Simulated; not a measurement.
```cif
data_structure
_symmetry_space_group_name_H-M 'P 1'
_symmetry_Int_Tables_number 1
_cell_length_a 6.5863
_cell_length_b 6.5863
_cell_length_c 28.0592
_cell_angle_alpha 90.000
_cell_angle_beta 90.000
_cell_angle_gamma 90.000
_cell_volume 1217.20
loop_
_atom_site_label
_atom_site_type_symbol
_atom_site_fract_x
_atom_site_fract_y
_atom_site_fract_z
_atom_site_occupancy
Hf1 Hf 0.50000 0.50000 0.28511 1
H1 H 0.27242 0.50000 0.32287 1
H2 H 0.72758 0.50000 0.32287 1
H3 H 0.50000 0.72758 0.24735 1
H4 H 0.50000 0.27242 0.24735 1
```

A structure generated by program, which may or may not match a known phase.

Theory: DFT PBE, scalar-relativistic, plane waves, PAW.

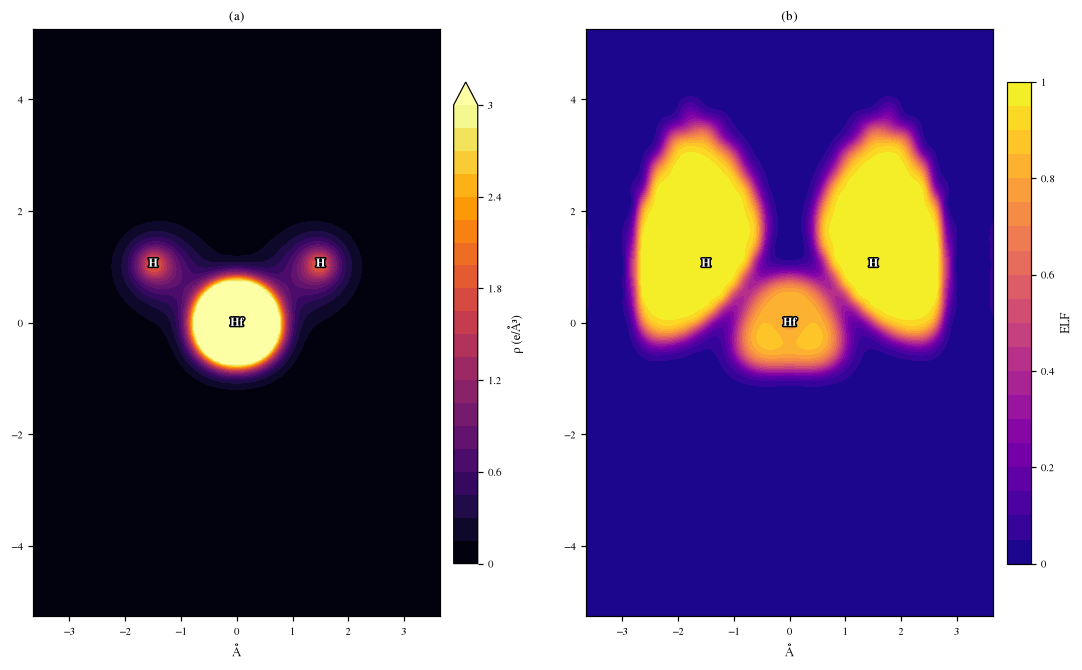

HfH₄. (a) valence electron density; (b) ELF on the (010) plane of the calculation cell, a cut from vacuum to vacuum.

In a PAW calculation such maps are meaningful between the atoms, not at the nuclei.

Question: Interpret the plot.

Answer:
- Atoms in the plane: Hf and H.
- Hf–H (1.84 Å): ρ is about 1.3 e/Å³ halfway; the ELF climbs to about 1 towards the hydrogen.
- The density dies away to nearly zero in the vacuum.
- The features right at Hf lie inside the PAW spheres, where the map follows smoothed inner orbitals and isn't to be read closely.

Question: Does the calculation make it a metal, or give it a gap?

Answer: It is gapped, with a Kohn–Sham gap of 3.9 eV on the k-point mesh, an upper bound to the gap of this method.

Run time: the PBE cell relaxation behind this (5 atoms in its input) took 14 s (wall time) on one thread of AMD EPYC 9R45 (Zen 5), with a peak memory of 0.92 GiB. Launch command: `dft run input.yaml --threads 1 --pin off --max-ram 2048MiB --backend cpu --events-out ev --progress --plain --runs-dir out`. The host was shared, so the time is rough. The program was a development build.
